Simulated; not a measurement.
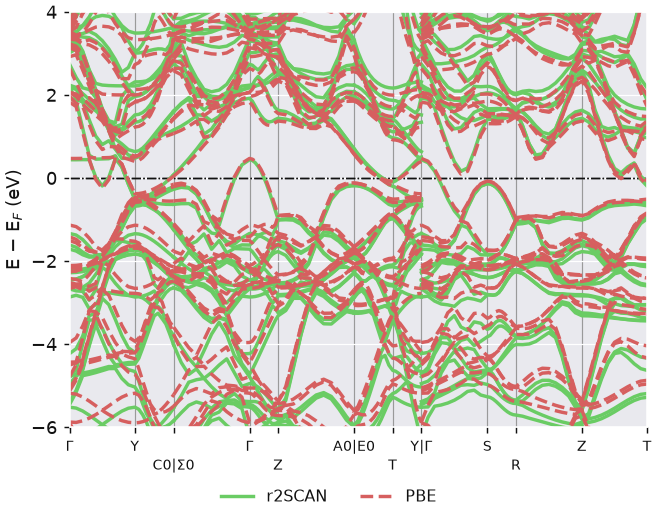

Band structures of Ge₈Mo₃W, space group Cmmm (No. 65), 12 atoms in the cell, by two methods on the same cell. Each is counted from its own Fermi level.

Question: What changes from one method to the other?

Answer: Both give a metal. The 10 bands that come within 1 eV of the Fermi level differ by 0.11 eV on average and by 0.22 eV at most (between Γ and Z).

Settings. r2SCAN: DFT r2SCAN, scalar-relativistic, plane waves, PAW, no spin polarisation, 10×10×4 k mesh, 500 eV cutoff, Gaussian smearing of 0.1 eV. PBE: DFT PBE, scalar-relativistic, plane waves, PAW, no spin polarisation, 10×10×4 k mesh, 420 eV cutoff.

The structure is an invented one, so it need not be a known or stable phase. Spin-orbit coupling is left out, which matters for W.

Wall-clock times with 12 atoms in the input: PBE single point, 27 s; r2SCAN single point, 44 s. They ran on 4 threads of AMD EPYC 9R45 (Zen 5). This isn't a like-for-like benchmark. The hosts were shared, and the program was a development build.
